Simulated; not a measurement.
Molecular dynamics, with input and output: SiH$_{4}$Cl (part 1 of 3)

The run: molecular dynamics of SiH$_{4}$Cl, multiplicity 2. Method and program: UKS CAM-B3LYP/6-31G*.

It belongs to a series of runs on one base structure; here: dynamics from the highest image of the converged band. Figures and captions count atoms from 1; the log counts them from 0 in places.

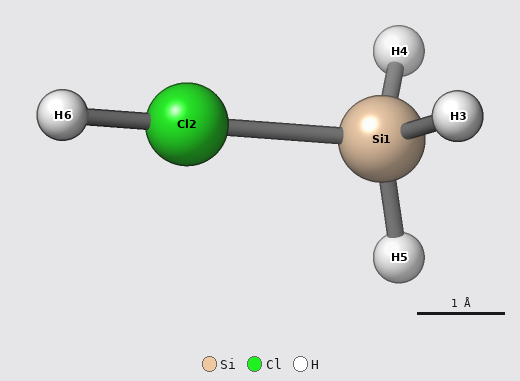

*The starting structure (ball-and-stick view, seen at a tilt; atoms are numbered from 1 in the order of the input).*

Bond lengths as drawn: Cl–H 1.52 Å, Cl–Si 2.38 Å and H–Si 1.48 Å.

Key numbers:

```tsv
quantity	value
outcome	finished
mean temperature over the second half	1444 K
trajectory	200 steps, 100 fs
ensemble	nve
temperature in the input	300.0 K
time step	0.5 fs
potential energy (last step)	−20462.9396 eV
mean-field energy (last step)	−20462.9396 eV
⟨S²⟩ (last step)	0.751
largest force (length of the vector) (last step)	0.528 eV/Å
hardware	1 thread of Intel Xeon (Sapphire Rapids), 32 GiB of memory available, shared host
wall time	5.5 min
peak memory	0.14 GiB
```

Notes:

So short a trajectory is not equilibrated.

Input:
```yaml
crystal:
  periodic: [false, false, false]
  atoms:
    - { symbol: Si, position_ang: [-9.2e-05, 0.0, 0.007659] }
    - { symbol: Cl, position_ang: [-0.00026, 0.0, 2.383073] }
    - { symbol: H, position_ang: [1.411356, 0.0, -0.439534] }
    - { symbol: H, position_ang: [-0.705417, 1.222131, -0.440826] }
    - { symbol: H, position_ang: [-0.705417, -1.222131, -0.440826] }
    - { symbol: H, position_ang: [0.001231, 0.0, 3.901852] }
magnetization:
  spin_polarized: true
  initial_magnetization: 1
basis:
  gaussian: { orbitals: "6-31G*" }
hamiltonian:
  xc: cam_b3lyp
md:
  timestep: 0.5
  n_steps: 200
  ensemble: nve
  temperature: 300.0
  initial_velocities: maxwell_boltzmann
  seed: 6422
```

Launched with:
```bash
dft run input.yaml --threads 1 --pin off --max-ram 2048MiB --backend cpu --events-out ev --progress --plain --runs-dir out
```

What the program printed:
```
Engine: dft, x86_64-unknown-linux-gnu
Functional definition: CAM-B3LYP
  parameter alpha = 0.19
  parameter beta = 0.46
  parameter omega = 0.33/bohr
  parameter ac = 0.81
  exchange = (1 - alpha - beta)*b88_x + beta*b88_x_sr(omega) + alpha*exact_x + beta*exact_x_lr(omega)
  correlation = (1 - ac)*vwn5_c + ac*lyp_c
498 factors; integrals over basis functions are off by at most 7.6e-4 eV
181 factors; integrals over basis functions are off by at most 1.5e-6 eV
mean field evaluation 1: about -20461.8474 eV, gradient 6.3e0 eV
mean field evaluation 2: about -20462.1664 eV, gradient 3.8e0 eV
mean field evaluation 4: about -20462.2697 eV, gradient 3.7e-1 eV
mean field evaluation 8: about -20462.2819 eV, gradient 1.7e-2 eV
mean field evaluation 16: about -20462.2819 eV, gradient 7.4e-5 eV
mean field -20462.28193924 eV, -751.9749914344 hartree, gradient 7.4e-5 eV, S^2 0.767271; 0 other end points of the search recorded, 0 dependent functions left out
the calculation of the forces begins
reference -20462.28205301 eV, -751.9749956151 hartree; 18, 17 occupied and 28, 29 virtual orbitals, 498 factors
md step     0: t =     0.00 fs  T =   300.0 K  F+E_penalty+E_count = -20462.28193924 eV  E_kin = 0.155112 eV  conserved = -20462.12682724 eV  (28 SCF iters)
these checks for a lower state are left out or cut short: starts, cluster_reference, orbital_swaps, neighbouring_geometries, increment
498 factors; integrals over basis functions are off by at most 7.5e-4 eV
181 factors; integrals over basis functions are off by at most 1.5e-6 eV
mean field -20462.28100715 eV, -751.9749571807 hartree, gradient 2.4e-5 eV, S^2 0.767135; 0 other end points of the search recorded, 0 dependent functions left out
the calculation of the forces begins
reference -20462.28112085 eV, -751.9749613591 hartree; 18, 17 occupied and 28, 29 virtual orbitals, 498 factors
md step     1: t =     0.50 fs  T =   298.2 K  F+E_penalty+E_count = -20462.28100715 eV  E_kin = 0.154192 eV  conserved = -20462.12681489 eV  (25 SCF iters)
[... from here on the SCF iterations and repeated set-up lines of each step are left out, up to the last step ...]
md step     2: t =     1.00 fs  T =   293.3 K  F+E_penalty+E_count = -20462.27844889 eV  E_kin = 0.151660 eV  conserved = -20462.12678926 eV  (26 SCF iters)
md step     3: t =     1.50 fs  T =   286.1 K  F+E_penalty+E_count = -20462.27465648 eV  E_kin = 0.147901 eV  conserved = -20462.12675548 eV  (26 SCF iters)
md step     4: t =     2.00 fs  T =   277.4 K  F+E_penalty+E_count = -20462.27015543 eV  E_kin = 0.143436 eV  conserved = -20462.12671945 eV  (26 SCF iters)
md step     5: t =     2.50 fs  T =   268.5 K  F+E_penalty+E_count = -20462.26551106 eV  E_kin = 0.138824 eV  conserved = -20462.12668680 eV  (26 SCF iters)
md step     6: t =     3.00 fs  T =   260.3 K  F+E_penalty+E_count = -20462.26123880 eV  E_kin = 0.134577 eV  conserved = -20462.12666212 eV  (26 SCF iters)
md step     7: t =     3.50 fs  T =   253.5 K  F+E_penalty+E_count = -20462.25772999 eV  E_kin = 0.131081 eV  conserved = -20462.12664858 eV  (26 SCF iters)
md step     8: t =     4.00 fs  T =   248.6 K  F+E_penalty+E_count = -20462.25520036 eV  E_kin = 0.128553 eV  conserved = -20462.12664770 eV  (26 SCF iters)
md step     9: t =     4.50 fs  T =   245.6 K  F+E_penalty+E_count = -20462.25366519 eV  E_kin = 0.127006 eV  conserved = -20462.12665947 eV  (26 SCF iters)
md step    10: t =     5.00 fs  T =   244.2 K  F+E_penalty+E_count = -20462.25294109 eV  E_kin = 0.126259 eV  conserved = -20462.12668178 eV  (26 SCF iters)
md step    11: t =     5.50 fs  T =   243.6 K  F+E_penalty+E_count = -20462.25267594 eV  E_kin = 0.125964 eV  conserved = -20462.12671152 eV  (26 SCF iters)
md step    12: t =     6.00 fs  T =   243.0 K  F+E_penalty+E_count = -20462.25240127 eV  E_kin = 0.125657 eV  conserved = -20462.12674420 eV  (26 SCF iters)
md step    13: t =     6.50 fs  T =   241.4 K  F+E_penalty+E_count = -20462.25160501 eV  E_kin = 0.124831 eV  conserved = -20462.12677445 eV  (26 SCF iters)
md step    14: t =     7.00 fs  T =   237.9 K  F+E_penalty+E_count = -20462.24981711 eV  E_kin = 0.123020 eV  conserved = -20462.12679678 eV  (26 SCF iters)
md step    15: t =     7.50 fs  T =   231.9 K  F+E_penalty+E_count = -20462.24669711 eV  E_kin = 0.119891 eV  conserved = -20462.12680627 eV  (26 SCF iters)
md step    16: t =     8.00 fs  T =   223.0 K  F+E_penalty+E_count = -20462.24211054 eV  E_kin = 0.115311 eV  conserved = -20462.12679978 eV  (26 SCF iters)
md step    17: t =     8.50 fs  T =   211.6 K  F+E_penalty+E_count = -20462.23617678 eV  E_kin = 0.109400 eV  conserved = -20462.12677682 eV  (26 SCF iters)
md step    18: t =     9.00 fs  T =   198.3 K  F+E_penalty+E_count = -20462.22927281 eV  E_kin = 0.102532 eV  conserved = -20462.12674053 eV  (26 SCF iters)
md step    19: t =     9.50 fs  T =   184.3 K  F+E_penalty+E_count = -20462.22198229 eV  E_kin = 0.095285 eV  conserved = -20462.12669757 eV  (26 SCF iters)
md step    20: t =    10.00 fs  T =   170.8 K  F+E_penalty+E_count = -20462.21499102 eV  E_kin = 0.088334 eV  conserved = -20462.12665652 eV  (26 SCF iters)
md step    21: t =    10.50 fs  T =   159.2 K  F+E_penalty+E_count = -20462.20894867 eV  E_kin = 0.082322 eV  conserved = -20462.12662665 eV  (28 SCF iters)
md step    22: t =    11.00 fs  T =   150.3 K  F+E_penalty+E_count = -20462.20432600 eV  E_kin = 0.077711 eV  conserved = -20462.12661495 eV  (26 SCF iters)
md step    23: t =    11.50 fs  T =   144.4 K  F+E_penalty+E_count = -20462.20130777 eV  E_kin = 0.074684 eV  conserved = -20462.12662395 eV  (26 SCF iters)
md step    24: t =    12.00 fs  T =   141.4 K  F+E_penalty+E_count = -20462.19975345 eV  E_kin = 0.073102 eV  conserved = -20462.12665134 eV  (26 SCF iters)
md step    25: t =    12.50 fs  T =   140.3 K  F+E_penalty+E_count = -20462.19923613 eV  E_kin = 0.072546 eV  conserved = -20462.12668964 eV  (26 SCF iters)
md step    26: t =    13.00 fs  T =   140.1 K  F+E_penalty+E_count = -20462.19915216 eV  E_kin = 0.072423 eV  conserved = -20462.12672954 eV  (26 SCF iters)
md step    27: t =    13.50 fs  T =   139.5 K  F+E_penalty+E_count = -20462.19886612 eV  E_kin = 0.072104 eV  conserved = -20462.12676233 eV  (26 SCF iters)
md step    28: t =    14.00 fs  T =   137.5 K  F+E_penalty+E_count = -20462.19785260 eV  E_kin = 0.071072 eV  conserved = -20462.12678108 eV  (26 SCF iters)
md step    29: t =    14.50 fs  T =   133.5 K  F+E_penalty+E_count = -20462.19580353 eV  E_kin = 0.069021 eV  conserved = -20462.12678272 eV  (26 SCF iters)
md step    30: t =    15.00 fs  T =   127.5 K  F+E_penalty+E_count = -20462.19267920 eV  E_kin = 0.065911 eV  conserved = -20462.12676782 eV  (26 SCF iters)
md step    31: t =    15.50 fs  T =   119.8 K  F+E_penalty+E_count = -20462.18870153 eV  E_kin = 0.061962 eV  conserved = -20462.12673997 eV  (26 SCF iters)
md step    32: t =    16.00 fs  T =   111.4 K  F+E_penalty+E_count = -20462.18429995 eV  E_kin = 0.057595 eV  conserved = -20462.12670456 eV  (26 SCF iters)
md step    33: t =    16.50 fs  T =   103.2 K  F+E_penalty+E_count = -20462.18002740 eV  E_kin = 0.053360 eV  conserved = -20462.12666764 eV  (25 SCF iters)
md step    34: t =    17.00 fs  T =    96.4 K  F+E_penalty+E_count = -20462.17646505 eV  E_kin = 0.049830 eV  conserved = -20462.12663488 eV  (26 SCF iters)
md step    35: t =    17.50 fs  T =    91.9 K  F+E_penalty+E_count = -20462.17413175 eV  E_kin = 0.047521 eV  conserved = -20462.12661090 eV  (26 SCF iters)
md step    36: t =    18.00 fs  T =    90.5 K  F+E_penalty+E_count = -20462.17340964 eV  E_kin = 0.046811 eV  conserved = -20462.12659888 eV  (26 SCF iters)
md step    37: t =    18.50 fs  T =    92.6 K  F+E_penalty+E_count = -20462.17449293 eV  E_kin = 0.047893 eV  conserved = -20462.12660037 eV  (26 SCF iters)
md step    38: t =    19.00 fs  T =    98.2 K  F+E_penalty+E_count = -20462.17736290 eV  E_kin = 0.050748 eV  conserved = -20462.12661518 eV  (26 SCF iters)
md step    39: t =    19.50 fs  T =   106.7 K  F+E_penalty+E_count = -20462.18179028 eV  E_kin = 0.055149 eV  conserved = -20462.12664169 eV  (26 SCF iters)
md step    40: t =    20.00 fs  T =   117.4 K  F+E_penalty+E_count = -20462.18736291 eV  E_kin = 0.060686 eV  conserved = -20462.12667674 eV  (26 SCF iters)
md step    41: t =    20.50 fs  T =   129.2 K  F+E_penalty+E_count = -20462.19353735 eV  E_kin = 0.066821 eV  conserved = -20462.12671604 eV  (27 SCF iters)
md step    42: t =    21.00 fs  T =   141.1 K  F+E_penalty+E_count = -20462.19970969 eV  E_kin = 0.072955 eV  conserved = -20462.12675429 eV  (27 SCF iters)
md step    43: t =    21.50 fs  T =   151.9 K  F+E_penalty+E_count = -20462.20530088 eV  E_kin = 0.078515 eV  conserved = -20462.12678583 eV  (28 SCF iters)
md step    44: t =    22.00 fs  T =   160.6 K  F+E_penalty+E_count = -20462.20984713 eV  E_kin = 0.083042 eV  conserved = -20462.12680528 eV  (26 SCF iters)
md step    45: t =    22.50 fs  T =   166.9 K  F+E_penalty+E_count = -20462.21308400 eV  E_kin = 0.086276 eV  conserved = -20462.12680848 eV  (26 SCF iters)
md step    46: t =    23.00 fs  T =   170.6 K  F+E_penalty+E_count = -20462.21500910 eV  E_kin = 0.088215 eV  conserved = -20462.12679374 eV  (26 SCF iters)
md step    47: t =    23.50 fs  T =   172.4 K  F+E_penalty+E_count = -20462.21590665 eV  E_kin = 0.089145 eV  conserved = -20462.12676193 eV  (26 SCF iters)
md step    48: t =    24.00 fs  T =   173.3 K  F+E_penalty+E_count = -20462.21632420 eV  E_kin = 0.089606 eV  conserved = -20462.12671822 eV  (26 SCF iters)
md step    49: t =    24.50 fs  T =   174.7 K  F+E_penalty+E_count = -20462.21699239 eV  E_kin = 0.090322 eV  conserved = -20462.12666996 eV  (26 SCF iters)
md step    50: t =    25.00 fs  T =   178.1 K  F+E_penalty+E_count = -20462.21870175 eV  E_kin = 0.092075 eV  conserved = -20462.12662693 eV  (26 SCF iters)
md step    51: t =    25.50 fs  T =   184.8 K  F+E_penalty+E_count = -20462.22215229 eV  E_kin = 0.095554 eV  conserved = -20462.12659821 eV  (26 SCF iters)
md step    52: t =    26.00 fs  T =   195.8 K  F+E_penalty+E_count = -20462.22781060 eV  E_kin = 0.101220 eV  conserved = -20462.12659018 eV  (25 SCF iters)
md step    53: t =    26.50 fs  T =   211.2 K  F+E_penalty+E_count = -20462.23580739 eV  E_kin = 0.109202 eV  conserved = -20462.12660564 eV  (26 SCF iters)
md step    54: t =    27.00 fs  T =   230.7 K  F+E_penalty+E_count = -20462.24589878 eV  E_kin = 0.119257 eV  conserved = -20462.12664201 eV  (26 SCF iters)
md step    55: t =    27.50 fs  T =   253.0 K  F+E_penalty+E_count = -20462.25750641 eV  E_kin = 0.130814 eV  conserved = -20462.12669284 eV  (26 SCF iters)
md step    56: t =    28.00 fs  T =   276.7 K  F+E_penalty+E_count = -20462.26982517 eV  E_kin = 0.143077 eV  conserved = -20462.12674814 eV  (26 SCF iters)
md step    57: t =    28.50 fs  T =   300.1 K  F+E_penalty+E_count = -20462.28197857 eV  E_kin = 0.155181 eV  conserved = -20462.12679742 eV  (25 SCF iters)
md step    58: t =    29.00 fs  T =   321.7 K  F+E_penalty+E_count = -20462.29318376 eV  E_kin = 0.166352 eV  conserved = -20462.12683188 eV  (25 SCF iters)
md step    59: t =    29.50 fs  T =   340.5 K  F+E_penalty+E_count = -20462.30289099 eV  E_kin = 0.176045 eV  conserved = -20462.12684601 eV  (25 SCF iters)
md step    60: t =    30.00 fs  T =   355.9 K  F+E_penalty+E_count = -20462.31086988 eV  E_kin = 0.184031 eV  conserved = -20462.12683842 eV  (25 SCF iters)
md step    61: t =    30.50 fs  T =   368.3 K  F+E_penalty+E_count = -20462.31723033 eV  E_kin = 0.190418 eV  conserved = -20462.12681236 eV  (25 SCF iters)
md step    62: t =    31.00 fs  T =   378.3 K  F+E_penalty+E_count = -20462.32237914 eV  E_kin = 0.195605 eV  conserved = -20462.12677377 eV  (25 SCF iters)
md step    63: t =    31.50 fs  T =   387.2 K  F+E_penalty+E_count = -20462.32693073 eV  E_kin = 0.200202 eV  conserved = -20462.12672910 eV  (25 SCF iters)
md step    64: t =    32.00 fs  T =   396.3 K  F+E_penalty+E_count = -20462.33159608 eV  E_kin = 0.204910 eV  conserved = -20462.12668583 eV  (25 SCF iters)
md step    65: t =    32.50 fs  T =   407.0 K  F+E_penalty+E_count = -20462.33706603 eV  E_kin = 0.210416 eV  conserved = -20462.12665029 eV  (28 SCF iters)
md step    66: t =    33.00 fs  T =   420.2 K  F+E_penalty+E_count = -20462.34391015 eV  E_kin = 0.217283 eV  conserved = -20462.12662711 eV  (25 SCF iters)
md step    67: t =    33.50 fs  T =   436.9 K  F+E_penalty+E_count = -20462.35250046 eV  E_kin = 0.225881 eV  conserved = -20462.12661925 eV  (26 SCF iters)
md step    68: t =    34.00 fs  T =   457.1 K  F+E_penalty+E_count = -20462.36296437 eV  E_kin = 0.236337 eV  conserved = -20462.12662768 eV  (26 SCF iters)
md step    69: t =    34.50 fs  T =   480.7 K  F+E_penalty+E_count = -20462.37516855 eV  E_kin = 0.248517 eV  conserved = -20462.12665164 eV  (26 SCF iters)
md step    70: t =    35.00 fs  T =   506.8 K  F+E_penalty+E_count = -20462.38873231 eV  E_kin = 0.262044 eV  conserved = -20462.12668868 eV  (26 SCF iters)
md step    71: t =    35.50 fs  T =   534.5 K  F+E_penalty+E_count = -20462.40306879 eV  E_kin = 0.276334 eV  conserved = -20462.12673470 eV  (26 SCF iters)
md step    72: t =    36.00 fs  T =   562.2 K  F+E_penalty+E_count = -20462.41745308 eV  E_kin = 0.290669 eV  conserved = -20462.12678424 eV  (26 SCF iters)
md step    73: t =    36.50 fs  T =   588.5 K  F+E_penalty+E_count = -20462.43111379 eV  E_kin = 0.304284 eV  conserved = -20462.12683020 eV  (26 SCF iters)
md step    74: t =    37.00 fs  T =   612.1 K  F+E_penalty+E_count = -20462.44334681 eV  E_kin = 0.316482 eV  conserved = -20462.12686509 eV  (26 SCF iters)
md step    75: t =    37.50 fs  T =   632.0 K  F+E_penalty+E_count = -20462.45363893 eV  E_kin = 0.326759 eV  conserved = -20462.12688028 eV  (26 SCF iters)
md step    76: t =    38.00 fs  T =   647.8 K  F+E_penalty+E_count = -20462.46179225 eV  E_kin = 0.334922 eV  conserved = -20462.12686980 eV  (25 SCF iters)
md step    77: t =    38.50 fs  T =   659.9 K  F+E_penalty+E_count = -20462.46801700 eV  E_kin = 0.341186 eV  conserved = -20462.12683098 eV  (25 SCF iters)
md step    78: t =    39.00 fs  T =   669.6 K  F+E_penalty+E_count = -20462.47296430 eV  E_kin = 0.346197 eV  conserved = -20462.12676775 eV  (24 SCF iters)
md step    79: t =    39.50 fs  T =   678.8 K  F+E_penalty+E_count = -20462.47765857 eV  E_kin = 0.350967 eV  conserved = -20462.12669121 eV  (25 SCF iters)
md step    80: t =    40.00 fs  T =   689.9 K  F+E_penalty+E_count = -20462.48331241 eV  E_kin = 0.356692 eV  conserved = -20462.12662019 eV  (25 SCF iters)
md step    81: t =    40.50 fs  T =   704.9 K  F+E_penalty+E_count = -20462.49103469 eV  E_kin = 0.364459 eV  conserved = -20462.12657601 eV  (25 SCF iters)
md step    82: t =    41.00 fs  T =   725.1 K  F+E_penalty+E_count = -20462.50150351 eV  E_kin = 0.374928 eV  conserved = -20462.12657581 eV  (25 SCF iters)
md step    83: t =    41.50 fs  T =   750.6 K  F+E_penalty+E_count = -20462.51471195 eV  E_kin = 0.388088 eV  conserved = -20462.12662380 eV  (25 SCF iters)
md step    84: t =    42.00 fs  T =   779.8 K  F+E_penalty+E_count = -20462.52990294 eV  E_kin = 0.403193 eV  conserved = -20462.12671005 eV  (25 SCF iters)
md step    85: t =    42.50 fs  T =   810.2 K  F+E_penalty+E_count = -20462.54573536 eV  E_kin = 0.418925 eV  conserved = -20462.12681052 eV  (26 SCF iters)
md step    86: t =    43.00 fs  T =   838.9 K  F+E_penalty+E_count = -20462.56064583 eV  E_kin = 0.433748 eV  conserved = -20462.12689758 eV  (26 SCF iters)
```
